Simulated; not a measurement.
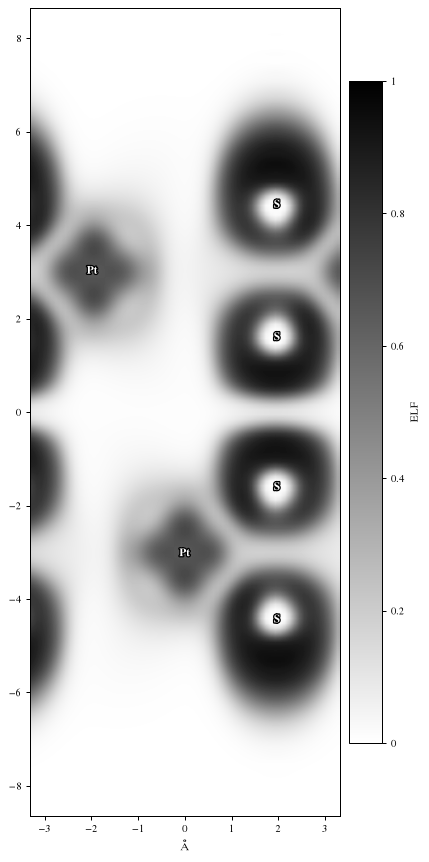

PtS2 (slab). Electron localisation function on the (110) plane of the calculation cell, a cut from vacuum to vacuum.

Not relaxed (largest force 0.4 eV/Å).

The calculation used an electronic-structure code, DFT PBE+D3(BJ), scalar-relativistic, plane waves, PAW.

In a PAW calculation such maps are meaningful between the atoms, not at the nuclei.

What does the map show?

Answer. Atoms in the plane: Pt and S. Pt–S (2.43 Å): the ELF peaks at about 0.85 in the valence shell of S, 0.8 Å from its nucleus, and is about 0.40 at the midpoint. The features right at Pt lie inside the PAW spheres, where the map follows smoothed inner orbitals and isn't to be read closely.

Timing: the PBE+D3(BJ) single point behind this (6 atoms in its input) took 16 s on one thread of Arm Neoverse V1, with a peak memory of 0.45 GiB. The host was shared, so the time is rough. The program was a development build.
